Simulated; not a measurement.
**CH$_{2}$GaN (SMILES N#[C][GaH2]): density, localisation and related maps**

```yaml
atoms:
  - { symbol: N, position_ang: [1.7014, -1.0684, 1.2660] }
  - { symbol: C, position_ang: [0.8768, -0.5543, 0.6440] }
  - { symbol: Ga, position_ang: [-0.5175, 0.3139, -0.4056] }
  - { symbol: H, position_ang: [-1.7472, -0.5638, -0.7645] }
  - { symbol: H, position_ang: [-0.2636, 1.7990, -0.7813] }
```

Geometry: PBE0-D4/def2-TZVP.

Computed with an electronic-structure code, RKS PBE0-D4/def2-TZVPP.

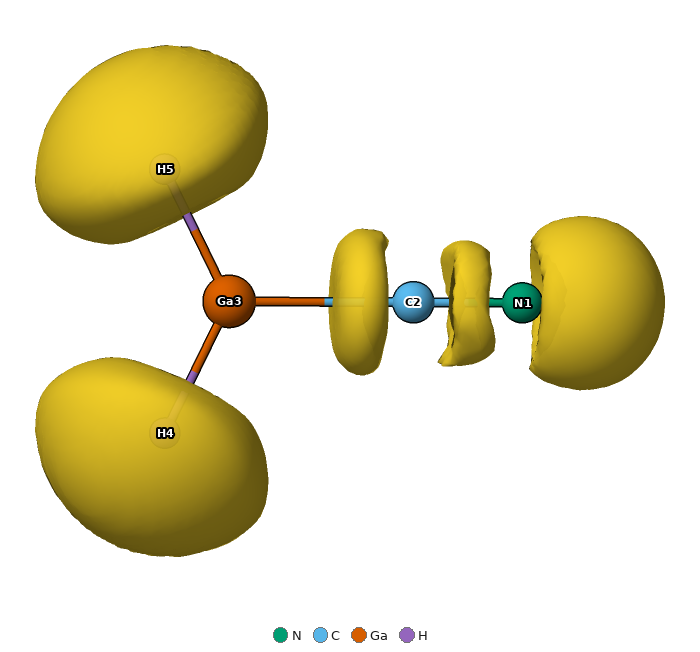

Figure 1. Isosurface of the ELF at 0.8 (yellow), seen across its widest extent. Only the valence region is drawn (cores and ρ < 0.01 e/Å³ removed).

Describe the localisation domains.

At this value the surface marks out one region between bonded C–N atoms (shared pairs), two regions around hydrogen nuclei, one lobe of the valence shell of C pointing towards Ga (polar bonds) and one lobe on N, pointing away from the bonds (lone pairs). Along the contacts the grid gives the following. C–N (1.15 Å): the ELF peaks at about 0.85 between the atoms: a multiple bond. C–Ga (1.95 Å): the ELF peaks at about 0.95 in the valence shell of C, 0.7 Å from its nucleus, and is about 0.45 at the midpoint.

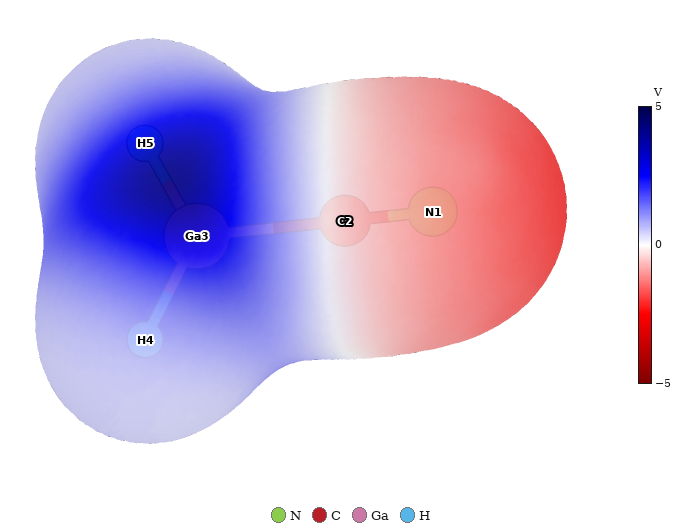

Figure 2. The molecular electrostatic potential painted on the density surface at 0.002 e/bohr³, seen at a tilt; red is negative and blue positive.

Describe the electrostatic potential map.

The most negative region (about −1.8 V) lies over N1, the most positive (about +4.1 V) over Ga3. N1 is a likely acceptor of a hydrogen bond.

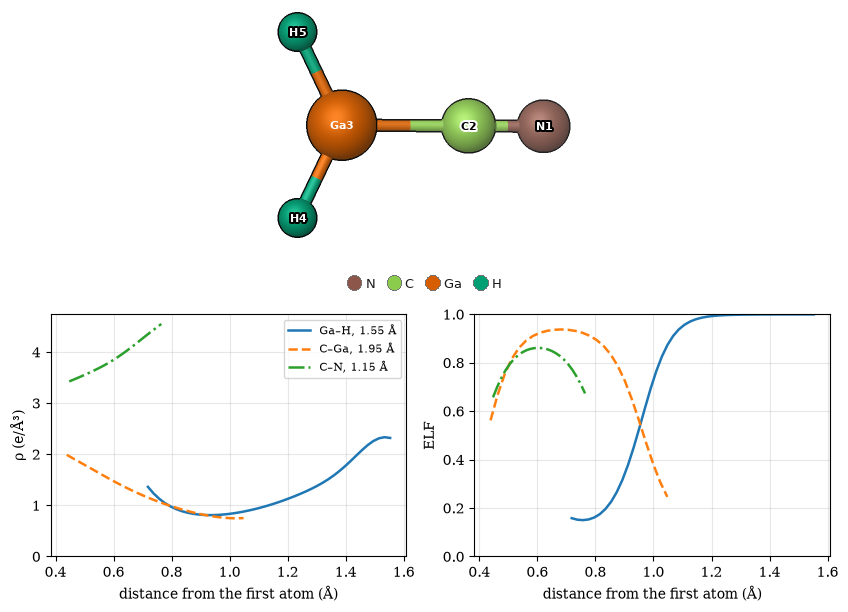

Figure 3. Total electron density and ELF along straight lines between neighbouring atoms. The curves leave out the atomic cores. The structure is drawn too.

Compare the contacts.

Ga–H (1.55 Å): the density is about 1 e/Å³ at the midpoint; the ELF climbs to about 1 towards the hydrogen.
C–Ga (1.95 Å): ρ at the midpoint is about 0.76 e/Å³; the ELF peaks at about 0.95 in the valence shell of C, 0.7 Å from its nucleus, and is about 0.45 at the midpoint.
C–N (1.15 Å): the density is about 3.8 e/Å³ at the midpoint; the ELF peaks at about 0.85 between the atoms: a multiple bond.

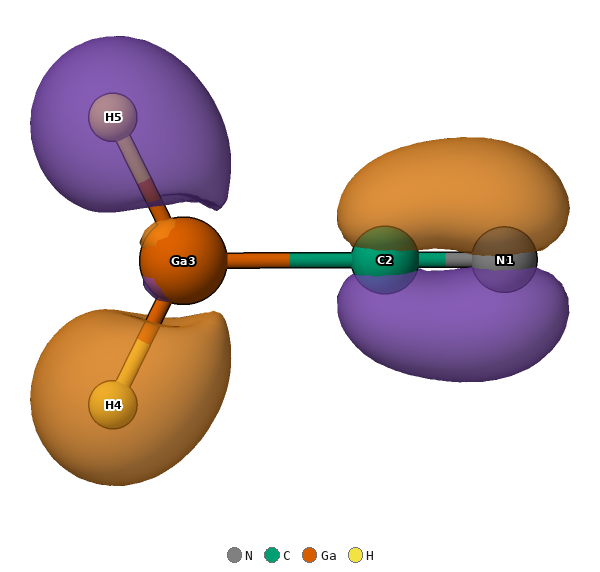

Figure 4. One frontier orbital at ±0.15 Å⁻³ᐟ² (orange and purple are the two phases), seen across its widest extent.

Which orbital is it: HOMO or LUMO?

The HOMO, at −9.27 eV. By Hirshfeld shares it lies mainly on N1 (about 25 %), Ga3 (about 25 %), H4 (about 20 %), H5 (about 20 %) and C2 (about 15 %); it is symmetric in the molecular plane (an in-plane orbital: σ, lone-pair or in-plane π type).

Cost: the PBE0-D4/def2-TZVPP single point behind this (5 atoms in its input) took 0.7 s on 4 threads of Arm Neoverse V2. Launch command: `dft run in.yaml --threads 4 --pin off --events-out ev --progress --plain --max-ram 10444MiB`. The host was shared with other jobs. The program was a development build.
